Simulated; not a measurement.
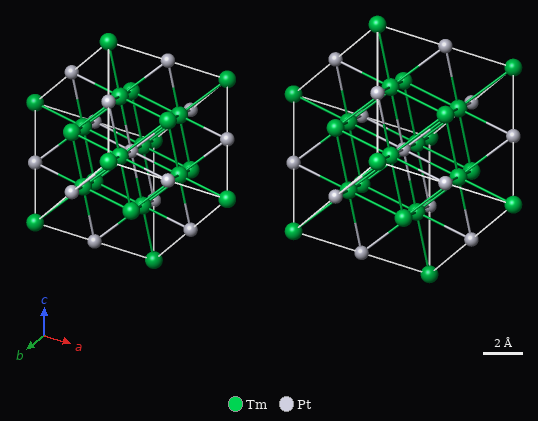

Two geometries of crystalline Tm3Pt (a generated structure, set up in Fm-3m) (coarse preliminary run), drawn at one scale. One is the start of a relaxation, the other its converged end. Style: ball-and-stick. Shown: the conventional cell (4 times the calculation's cell), from a free direction. Lengths and directions refer to the drawn axes.

All numbers below come from DFT PBE, scalar-relativistic, plane waves, PAW; 4f electrons in the core of a trivalent norm-conserving potential. (plane-wave cutoff 690 eV; k-point mesh 4 × 4 × 4; occupations gaussian; smearing width 0.1 eV; no spin polarisation; cell and atoms relaxed; force threshold 0.04 eV/Å; at most 70 steps)

Q: Which of the two is the end point?

A: The left one is the relaxed one. The energy falls by 2.669 eV per cell of the calculation in 5 accepted moves (7 points after the start). All forces vanish by symmetry, so only the cell relaxes. The pressure goes from −12.73 to −0.02 GPa. The SCF was repeated twice at an unchanged geometry on a basis and grid sized afresh for the cell, which shifted the energy by 15.4 meV per cell of the calculation at most. The atoms keep their places relative to the cell (all moves are under 0.005 Å). Cell: a = b = c 8.291 → 7.248 Å (−12.6 %). Volume −33.2 %. Near-neighbour distances that change, for instance: Tm–Tm 3.590 → 3.139 Å, Pt–Tm 3.590 → 3.139 Å. The space group stays Fm-3m (No. 225). The run took 63 s on 1 thread of Arm Neoverse N1, with other jobs on the host, peak memory 0.47 GiB.
